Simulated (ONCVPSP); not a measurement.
**Pseudopotential generation for magnesium: ONCV, PBE**

Task: generate the file, and judge it by its errors in other configurations, its logarithmic derivatives, its ghosts and its cutoff.

Method: ONCVPSP 4.0.1.1 (patched build), PBE, scalar-relativistic.

### Step 1. Settings

Typed settings, in words:

- element: magnesium (Mg, Z = 12)
- type: optimised norm-conserving Vanderbilt (ONCV)
- frozen core: [He]
- valence charge: 10
- reference configuration: 2s2 2p6 (charge +2)
- partial waves: 2s: rc 0.40 bohr, ncon 5, nbas 9, qcut 17.8 1/bohr, 2 projectors, debl 2 Ha; 2p: rc 0.80 bohr, ncon 4, nbas 9, qcut 20.5 1/bohr, 3 projectors, debl 1.4 Ha; d scattering state at 0.12 Ha: rc 0.85 bohr, ncon 3, nbas 6, qcut 12.8 1/bohr, 2 projectors, debl 1.2 Ha
- local potential: polynomial inside 0.30 bohr (lpopt 5, dvloc0 -1 Ha)
- core correction: polynomial model core, fcfact 0.3

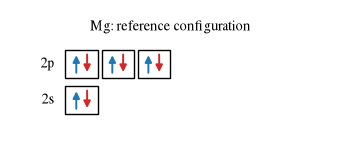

The outer shells as boxes. The arrows follow Hund's rule for the drawing; the calculation itself is spin-unpolarised.

### Step 2. Generation

The input, Mg.dat:

```
# ATOM AND REFERENCE CONFIGURATION
# atsym  z   nc   nv     iexc    psfile
  Mg 12.00    1    2        4      upf
#
#   n    l    f
    1    0    2.00
    2    0    2.00
    2    1    6.00
#
# PSEUDOPOTENTIAL AND OPTIMIZATION
# lmax
    2
#
#   l,   rc,      ep,       ncon, nbas, qcut
    0    0.40    0.00    5    9   17.80
    1    0.80    0.00    4    9   20.50
    2    0.85    0.12    3    6   12.80
#
# LOCAL POTENTIAL
# lloc, lpopt,  rc(5),   dvloc0
    4    5    0.30   -1.00
#
# VANDERBILT-KLEINMAN-BYLANDER PROJECTORs
# l, nproj, debl
    0    2    2.00
    1    3    1.40
    2    2    1.20
#
# MODEL CORE CHARGE
# icmod, fcfact, rcfact
    1    0.30    0.00
#
# LOG DERIVATIVE ANALYSIS
# epsh1, epsh2, depsh
   -5.00    5.00    0.04
#
# OUTPUT GRID
# rlmax, drl
    6.00    0.01
#
# TEST CONFIGURATIONS
# ncnf
    4
# nvcnf
#   n    l    f
    3
    2    0    2.00
    2    1    6.00
    3    0    2.00
#
    3
    2    0    2.00
    2    1    6.00
    3    0    1.00
#
    3
    2    0    2.00
    2    1    6.00
    3    0    1.50
#
    3
    2    0    2.00
    2    1    6.00
    3    1    1.00
#
```

Run with:

```sh
oncvpsp.x < Mg.dat > Mg.out
```

Output in Mg.out (without the consistency checks and plot data):

```text
ONCVPSP  (Optimized Norm-Conservinng Vanderbilt PSeudopotential)
scalar-relativistic version 4.0.1.1, modified

#   n    l    f        energy (Ha)
    1    0    2.00    -4.7046863E+01
    2    0    2.00    -3.6737686E+00
    2    1    6.00    -2.4513764E+00

Reference configufation results
  iterations    21
  all-electron total energy (Ha)   -1.99435128D+02

Begin loop to  construct optimized pseudo wave functions
and semi-local pseudopoentials for all angular momenta

WARNING wellstate: negative energy specified for n= 3 l=  0
WARNING scattering state with energy  0.25000000
WARNING will be used for the first projector

   Wellstate for l =  0  n =  4
     eigenvalue =   0.2500
     asymptotic potential =   0.7500
     half-point radius =  3.5078

Calculating optimized projector #   1

 for l=   0

    Fraction of norm inside rc  0.141013
    Optimizing pswf for qcut=  17.78 a_B^-1,  ecut= 158.15 Ha
    Residual kinetic energy error=  1.85D-02 Ha

    Energy error per electron        Cutoff
         Ha          eV             Ha
         0.01000     0.27211      367.85
         0.00100     0.02721     1298.66
         0.00010     0.00272     1494.23
         0.00001     0.00027     1671.30

Calculating optimized projector #   2

 for l=   0

    Fraction of norm inside rc  0.007217
    Optimizing pswf for qcut=  17.78 a_B^-1,  ecut= 158.15 Ha
    Residual kinetic energy error=  4.16D-04 Ha

    Energy error per electron        Cutoff
         Ha          eV             Ha
         0.01000     0.27211       43.14
         0.00100     0.02721       87.18
         0.00010     0.00272     1485.31
         0.00001     0.00027     1858.76

WARNING wellstate: negative energy specified for n= 3 l=  1
WARNING scattering state with energy  0.25000000
WARNING will be used for the first projector

   Wellstate for l =  1  n =  4
     eigenvalue =   0.2500
     asymptotic potential =   0.7500
     half-point radius =  4.3543

   Wellstate for l =  1  n =  4
     eigenvalue =   1.6500
     asymptotic potential =   2.1500
     half-point radius =  2.2619

Calculating optimized projector #   1

 for l=   1

    Fraction of norm inside rc  0.695305
    Optimizing pswf for qcut=  20.49 a_B^-1,  ecut= 209.89 Ha
    Residual kinetic energy error=  1.81D-08 Ha

    Energy error per electron        Cutoff
         Ha          eV             Ha
         0.01000     0.27211      102.04
         0.00100     0.02721      130.13
         0.00010     0.00272      153.09
         0.00001     0.00027      172.45

Calculating optimized projector #   2

 for l=   1

    Fraction of norm inside rc  0.024499
    Optimizing pswf for qcut=  20.49 a_B^-1,  ecut= 209.89 Ha
    Residual kinetic energy error=  3.44D-09 Ha

    Energy error per electron        Cutoff
         Ha          eV             Ha
         0.01000     0.27211       66.89
         0.00100     0.02721      101.08
         0.00010     0.00272      130.97
         0.00001     0.00027      154.92

Calculating optimized projector #   3

 for l=   1

    Fraction of norm inside rc  0.029305
    Optimizing pswf for qcut=  20.49 a_B^-1,  ecut= 209.89 Ha
    Residual kinetic energy error=  9.53D-09 Ha

    Energy error per electron        Cutoff
         Ha          eV             Ha
         0.01000     0.27211       75.15
         0.00100     0.02721      109.68
         0.00010     0.00272      138.15
         0.00001     0.00027      162.86

   Wellstate for l =  2  n =  3
     eigenvalue =   0.1200
     asymptotic potential =   0.6200
     half-point radius =  2.3941

   Wellstate for l =  2  n =  4
     eigenvalue =   1.3200
     asymptotic potential =   1.8200
     half-point radius =  2.8094

Calculating optimized projector #   1

 for l=   2

    Fraction of norm inside rc  0.013124
    Optimizing pswf for qcut=  12.80 a_B^-1,  ecut=  81.92 Ha
    Residual kinetic energy error=  8.95D-07 Ha

    Energy error per electron        Cutoff
         Ha          eV             Ha
         0.01000     0.27211       12.22
         0.00100     0.02721       30.15
         0.00010     0.00272       50.35
         0.00001     0.00027       66.78

Calculating optimized projector #   2

 for l=   2

    Fraction of norm inside rc  0.024306
    Optimizing pswf for qcut=  12.80 a_B^-1,  ecut=  81.92 Ha
    Residual kinetic energy error=  2.44D-06 Ha

    Energy error per electron        Cutoff
         Ha          eV             Ha
         0.01000     0.27211       18.66
         0.00100     0.02721       38.87
         0.00010     0.00272       58.32
         0.00001     0.00027       73.60

Construct Vanderbilt / Kleinmman-Bylander projectors

B matrix Hermiticity error, ll=   0
   1   2   -2.0038E-04

  Orthonormal projector coefficients -4.4911E+02  3.3544E+01

B matrix Hermiticity error, ll=   1
   1   2   -1.6386E-04
   1   3   -2.9616E-04
   2   3   -2.5412E-05

  Orthonormal projector coefficients -5.7214E+00 -5.3455E+00  4.5440E+00

B matrix Hermiticity error, ll=   2
   1   2    5.9365E-06

  Orthonormal projector coefficients -3.9377E+01 -6.0299E+00

Model core correction analysis
  based on d2Exc/dn_idn_j

d2excae - all-electron derivatives

   -5.755433D-02   -5.109091D-02
   -5.133363D-02   -5.488749D-02

d2excps - pseudofunction derivatives with no core correction

   -5.529712D-02   -5.375838D-02
   -5.400027D-02   -5.740498D-02

rms 2nd derivative error    2.532741E-03

Polynomial model core charge

d2excps - pseudofunction derivatives with core correction

   -5.529088D-02   -5.322218D-02
   -5.346446D-02   -5.647566D-02

rms 2nd derivative error    2.045007E-03

Pseudoatom total energy  -62.364536

Diagnostic tests using Vanderbilt-Kleinman-Bylander pseudopotentials
  1 or more projectors used as specified by nproj input data

   l    rcore       rmatch      e in        delta e   norm test  slope test

   0   0.4003992   0.4125562  -3.6737686   0.0000451   1.0001636   1.0001047
   0   0.4003992   0.4125562   0.2500000   0.0007224   1.0006995   1.0006995

   1   0.8014178   0.8257505  -2.4513764  -0.0000482   1.0001233   1.0001602
   1   0.8014178   0.8257505   0.2500000  -0.0000386   1.0003008   1.0003008
   1   0.8014178   0.8257505   1.6500000  -0.0000261   1.0003618   1.0003618

   2   0.8508221   0.8766549   0.1200000  -0.0000377   1.0001200   1.0001200
   2   0.8508221   0.8766549   1.3200000  -0.0000150   1.0001555   1.0001555

 Testing for bound ghosts
   n   l    E NL Schr. Eq   E Basis Diag.   E Cutoff

       0                      -38.217737   2157.59  WARNING - GHOST(-)
   1   0       -3.673723       -2.965910   2157.59

   2   1       -2.451425       -2.442802    777.73

   3   2       -0.260217        0.725569    249.70

 Testing for highly-localized positive-energy ghosts
       l    <radius>/rc     E Basis Diag.   E Cutoff

       0        0.942954     1028.478886   2157.59  WARNING - GHOST(+)

Test configuration 0

   n   l     f        eae           eps        diff
   1   0  2.0000  -47.04686345
   2   0  2.0000   -3.67376858   -3.67372346    4.51D-05
   2   1  6.0000   -2.45137639   -2.45142458   -4.82D-05

    Total energies and differences
      AE_ref= -1.99435128D+02  AE_tst= -1.99435128D+02  dif=  0.00D+00
      PS_ref= -6.23645361D+01  PS_tst= -6.23645361D+01  dif=  9.95D-14
      PSP excitation error= -9.95D-14

Test configuration 1

   n   l     f        eae           eps        diff
   1   0  2.0000  -46.29130288
   2   0  2.0000   -2.93426666   -2.93426990   -3.24D-06
   2   1  6.0000   -1.71302518   -1.71305081   -2.56D-05
   3   0  2.0000   -0.17292380   -0.17292171    2.09D-06

    Total energies and differences
      AE_ref= -1.99435128D+02  AE_tst= -2.00279817D+02  dif= -8.45D-01
      PS_ref= -6.23645361D+01  PS_tst= -6.32092181D+01  dif= -8.45D-01
      PSP excitation error= -6.66D-06

Test configuration 2

   n   l     f        eae           eps        diff
   1   0  2.0000  -46.63013699
   2   0  2.0000   -3.26756754   -3.26755533    1.22D-05
   2   1  6.0000   -2.04605563   -2.04608484   -2.92D-05
   3   0  1.0000   -0.41813532   -0.41812514    1.02D-05

    Total energies and differences
      AE_ref= -1.99435128D+02  AE_tst= -1.99987287D+02  dif= -5.52D-01
      PS_ref= -6.23645361D+01  PS_tst= -6.29166870D+01  dif= -5.52D-01
      PSP excitation error= -7.93D-06

Test configuration 3

   n   l     f        eae           eps        diff
   1   0  2.0000  -46.45005748
   2   0  2.0000   -3.09087706   -3.09087421    2.86D-06
   2   1  6.0000   -1.86953323   -1.86955998   -2.68D-05
   3   0  1.5000   -0.29104377   -0.29103841    5.36D-06

    Total energies and differences
      AE_ref= -1.99435128D+02  AE_tst= -2.00164272D+02  dif= -7.29D-01
      PS_ref= -6.23645361D+01  PS_tst= -6.30936726D+01  dif= -7.29D-01
      PSP excitation error= -7.75D-06

Test configuration 4

   n   l     f        eae           eps        diff
   1   0  2.0000  -46.69817191
   2   0  2.0000   -3.33455652   -3.33449551    6.10D-05
   2   1  6.0000   -2.11235916   -2.11245757   -9.84D-05
   3   1  1.0000   -0.28692889   -0.28693151   -2.62D-06

    Total energies and differences
      AE_ref= -1.99435128D+02  AE_tst= -1.99826784D+02  dif= -3.92D-01
      PS_ref= -6.23645361D+01  PS_tst= -6.27562011D+01  dif= -3.92D-01
      PSP excitation error=  9.52D-06
```

It took 4 s on 1 thread of AMD EPYC 9R45, shared host.

The projector energies used in the s channel were -3.674, 0.250 Ha; the program set a typed value aside. The projector energies used in the p channel were -2.451, 0.250, 1.650 Ha; the program set a typed value aside.

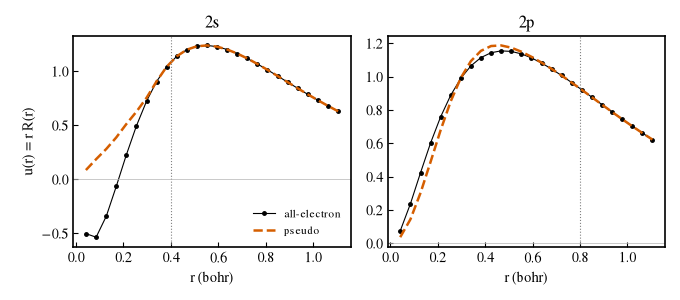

All-electron and pseudo partial waves (2s, 2p), with the matching radii dotted. The curves join 26 sampled radii.

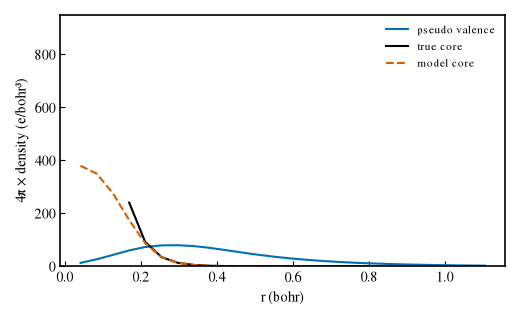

Valence density, true core and model core. The true core is left out near the nucleus, where the program caps it.

### Step 3. Transferability, from the output's test configurations

The tests as a table, with energies relative to 2s2 2p6.

| valence configuration | charge | ΔE all-electron (eV) | error AE − PS (meV) |
| --- | --- | --- | --- |
| 2s2 2p6 3s2 | 0 | -22.985 | -0.2 |
| 2s2 2p6 3s1 | +1 | -15.025 | -0.2 |
| 2s2 2p6 3s1.5 | +0.5 | -19.841 | -0.2 |
| 2s2 2p6 3p1 | +1 | -10.657 | +0.3 |

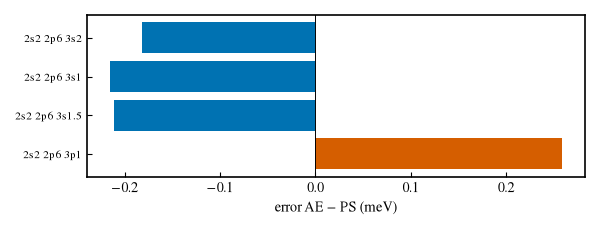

Error of the potential in each test configuration.

### Step 4. Does it scatter like the atom?

Taken from the files of the generation run. The phase is arctan(r·R′/R) of the radial function R, unwrapped, with energies in Ha. A pole is an energy at which the radial function vanishes at the test radius. The pseudo phase is shifted by a multiple of π to meet the all-electron one at the reference energy. Levels narrower than the energy grid can be missing from the poles. The last column is the largest difference on the grid between −0.5 and +0.5 Ha.

| channel | radius (bohr) | reference (Ha) | poles AE | poles PS | window around the reference with phases within 0.05 rad (Ha) | largest difference near zero (rad) |
| --- | --- | --- | --- | --- | --- | --- |
| s | 0.41 | -3.67 | none | none | the whole range | 0.000 |
| p | 0.81 | -2.45 | 0.62 | 0.62 | the whole range | 0.000 |
| d | 0.86 | 0.12 | none | none | the whole range | 0.000 |

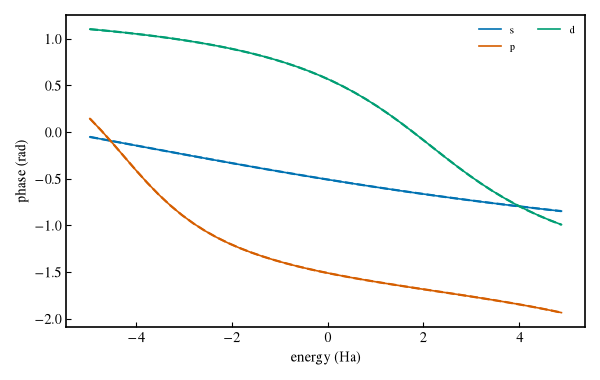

All-electron (solid) and pseudo (dashed) phases against energy.

### Step 5. Plane-wave cutoff and ghosts

From the same output: the cutoffs (Ha) at which the residual kinetic energy of the hardest occupied pseudo-wave falls to 1 and 0.1 mHa per electron are 1299 Ha and 1494 Ha.

The program's own ghost test: GHOST(-) flagged for s at -1040.0 eV; GHOST(+) flagged for s at 27986.3 eV.

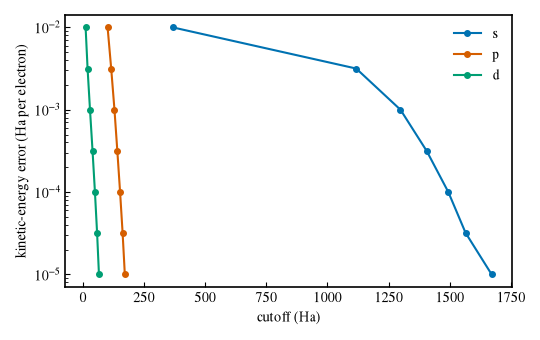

Convergence profile of the first projector's wave in each channel.

### Step 6. What came out

```
                                                quantity                                            value
  cutoffs for 1 and 0.1 mHa per electron, occupied waves                              1299 Ha and 1494 Ha
                                            bound ghosts                                 s at -1039.96 eV
                                          GHOST(+) flags                                    s at 27986 eV
                            largest test error (AE − PS)                        +0.3 meV, for 2s2 2p6 3p1
largest phase difference near zero energy, channels read                                        0.000 rad
 rms error of d²Exc/dn², without and with the model core                                2.53 and 2.05 mHa
                 projector energies reset by the program  s: -3.674, 0.250 Ha; p: -2.451, 0.250, 1.650 Ha
```

What this shows: It has a bound ghost (s), a state that the atom doesn't have, and that rules the file out. By total energies transferability is very good: the largest error is 0.3 meV on 10.7 eV, for 2s2 2p6 3p1. Atomic tests can pass in spite of a ghost, since they solve only for the levels asked. By its cutoff, 1299 Ha for the looser tolerance, it is very hard. At the looser tolerance the 2s wave is the slowest; 2p needs 130 Ha. Near zero energy the phases of the channels with partial waves agree within 0.001 rad. The program also flags highly localised states, GHOST(+) (s). These are tests on the free atom; a crystal test is still owed.
